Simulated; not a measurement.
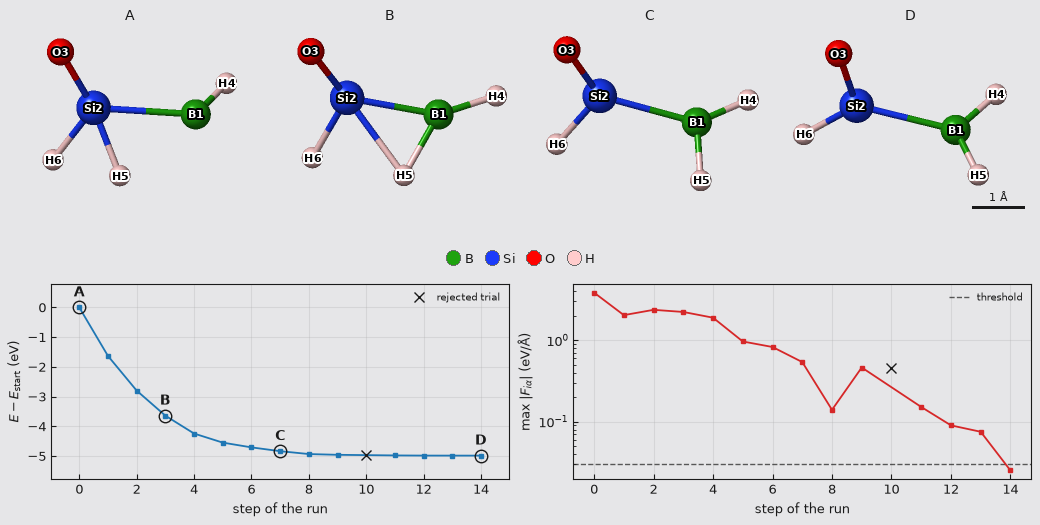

Frames of a relaxation of BSiH₃O, marked on the history of the run. Style: ball-and-stick. Shown at a tilt.

All numbers below come from an electronic-structure code, RKS PBE-D4/def2-SVP.

Input file:
```yaml
crystal:
  periodic: [false, false, false]
  atoms:
    - {symbol: B, position_ang: [0.253535, -0.526940, -0.857353]}
    - {symbol: Si, position_ang: [-0.235417, 0.480170, 0.801820]}
    - {symbol: O, position_ang: [-0.459565, 1.985814, 0.744256]}
    - {symbol: H, position_ang: [-0.592304, -0.966033, -1.576263]}
    - {symbol: H, position_ang: [0.652521, -0.609605, 1.002710]}
    - {symbol: H, position_ang: [-0.362546, -0.313951, 2.063753]}
basis:
  gaussian: {orbitals: def2-SVP}
hamiltonian: {xc: pbe, dispersion: d4}
relax: {f_tol: 0.03, max_steps: 250}
```

Launched with:
```bash
dft run in.yaml --threads 2 --pin off --events-out ev --progress --plain --max-ram 4352MiB
```

### What happens along the run?

The energy falls by 4.983 eV in 13 accepted moves (14 points after the start). The largest force component goes from 3.9 to 0.025 eV/Å. The line search rejected the trial step at point 10 of the run, counted from 0. The atom that moves furthest after the best rigid fit is H5 (1.63 Å). Largest moves by element: H 1.63 Å, B 0.51 Å, Si 0.39 Å, O 0.10 Å. Near-neighbour distances that change, for instance: Si2–H5 1.420 → 2.812 Å, B1–H5 1.904 → 1.215 Å, Si2–O3 1.523 → 1.565 Å, B1–H4 1.194 → 1.215 Å. New bonds form: B1–H5 (1.90 → 1.21 Å). Bonds break: Si2–H5 (1.42 → 2.81 Å). Bond angles that change, for instance: B1–Si2–O3 120.1° → 113.0°, B1–Si2–H6 116.9° → 123.8°. Cost: 15 s on 2 threads of Arm Neoverse V1 (shared host). From step 0 to 3: H5 moves most (0.48 Å), energy −3.639 eV. From step 3 to 7: H5 moves most (0.74 Å), energy −1.194 eV. From step 7 to 14: H5 moves most (0.44 Å), energy −0.149 eV.
